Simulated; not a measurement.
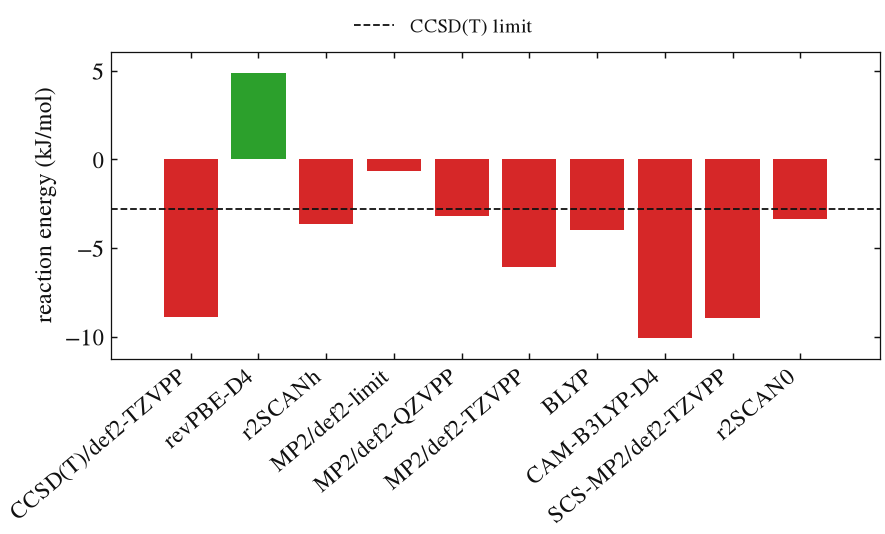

Electronic reaction energy of SiHOCl (O[Si]Cl) [singlet] + H₂O (O) → SiH₂O₂ (O[Si]O) [singlet] + HCl (Cl) (SMILES in brackets) at several levels (functionals in def2-TZVPP unless a basis is named), isolated molecules at PBE0-D4 triple-zeta geometries, minima by their frequencies, no zero-point or thermal terms. The line is frozen-core CCSD(T) at the basis limit (scheme: direct). No dispersion term is added to r2SCANh, BLYP and r2SCAN0. The distance of CCSD(T)/def2-TZVPP, MP2/def2-QZVPP, MP2/def2-TZVPP and SCS-MP2/def2-TZVPP to the limit includes basis error. The limit lies 6.1 kJ/mol from CCSD(T)/def2-TZVPP, so the line itself is uncertain by a part of that.

Q: Which level comes closest to the line (CCSD(T) limit), and which misses most?

A: Closest MP2/def2-QZVPP (−3.2 kJ/mol), against −2.8 kJ/mol; farthest revPBE-D4 (4.9 kJ/mol).

Q: What range do the values span, the line included?

A: From −10.1 kJ/mol (CAM-B3LYP-D4) to 4.9 kJ/mol (revPBE-D4).
